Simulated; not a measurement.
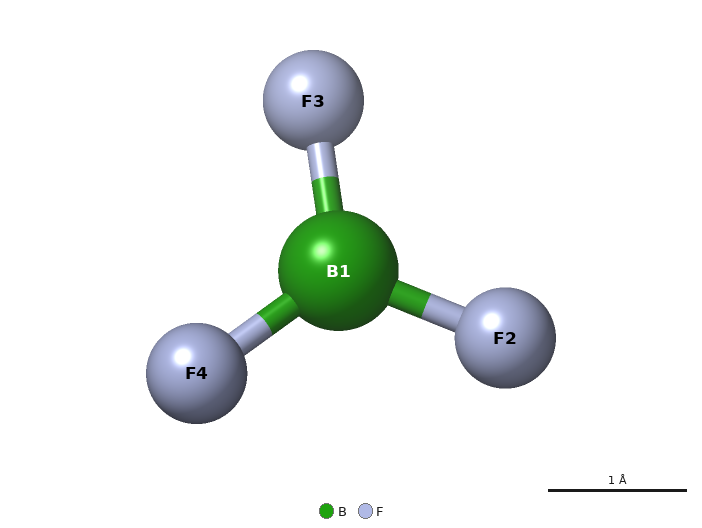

Orthographic view with a scale bar. Computed geometry: PBE0-D4/def2-TZVP optimisation.

Give an XYZ file in the frame of the picture: x to the right, y up, z towards the viewer, origin at the mean of the atomic positions.

```xyz
4
BF3
B    0.00   0.00   0.00
F    1.21  -0.49   0.08
F   -0.18   1.24  -0.39
F   -1.03  -0.75   0.31
```

Time and hardware: the PBE0-D4/def2-TZVP relaxation behind this (4 atoms in its input) took 3.1 s of wall time on 4 threads of Arm Neoverse V1. The host was shared with other jobs. The program was a development build.
